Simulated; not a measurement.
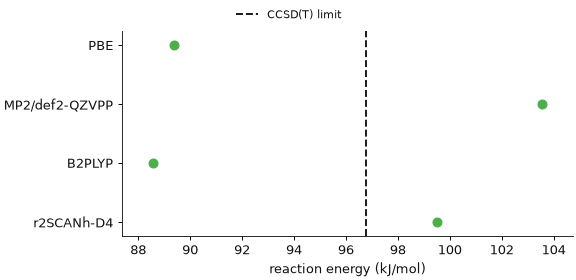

Electronic reaction energy of AlH₃SeO₂ ([OH][Al]([OH])[SeH]) + H₂ ([H][H]) → AlH₃O₂ ([OH][AlH][OH]) + H₂Se ([SeH2]) (SMILES in brackets) at several levels (functionals in def2-TZVPP unless a basis is named), isolated molecules at PBE0-D4 triple-zeta geometries, minima by their frequencies, no zero-point or thermal terms. The line is frozen-core CCSD(T) at the basis limit (MP2 extrapolated from triple and quadruple zeta, plus CCSD(T) less MP2 in a smaller set). B2PLYP holds a correlation term that converges slowly with the basis, so part of the distance to the limit is basis error. No dispersion term is added to PBE and B2PLYP. The distance of MP2/def2-QZVPP to the limit includes basis error. The limit lies 4.7 kJ/mol from CCSD(T)/def2-TZVPP, so the line itself is uncertain by a part of that.

What range do the values span, the line included?

Answer. From 88.6 kJ/mol (B2PLYP) to 103.5 kJ/mol (MP2/def2-QZVPP).

Which level comes closest to the line (CCSD(T) limit), and which misses most?

Answer. Closest r2SCANh-D4 (99.5 kJ/mol), against 96.8 kJ/mol; farthest B2PLYP (88.6 kJ/mol).

Caveats: no scalar relativity up to krypton; outer-core shells are correlated without core-valence functions, which makes the correlated values less sure.
